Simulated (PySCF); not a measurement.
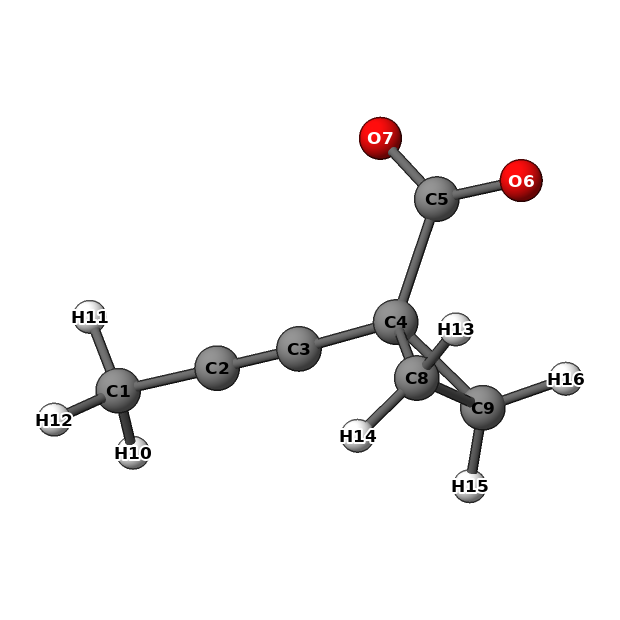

The questions are on isotropic NMR shieldings of the C atoms. The species has charge −1 and is a spin singlet. Geometry: an end point of a reaction path computed with GFN2-xTB. Level of theory: GIAO PBE0/pcSseg-1 NMR shielding, non-relativistic, gas phase (PySCF 2.14.0).

### Which C atom is the most shielded (lowest chemical shift)?

C1 (180.1 ppm).

### Which C atom is the least shielded (highest chemical shift)?

C5 (19.8 ppm).

### How wide is the range of C shifts?

160.3 ppm.

Give the isotropic NMR shieldings of the C atoms atom by atom.

```
atom  σ (ppm)
  C1    180.1
  C2    118.0
  C3     86.2
  C4    170.4
  C5     19.8
  C8    170.3
  C9    170.3
```

The PBE0/pcSseg-1 NMR shielding run behind this (16 atoms in its input) took 31 s on one thread of Intel Xeon Platinum 8375C, with a peak memory of 0.92 GiB. The host was shared, so the time is rough.
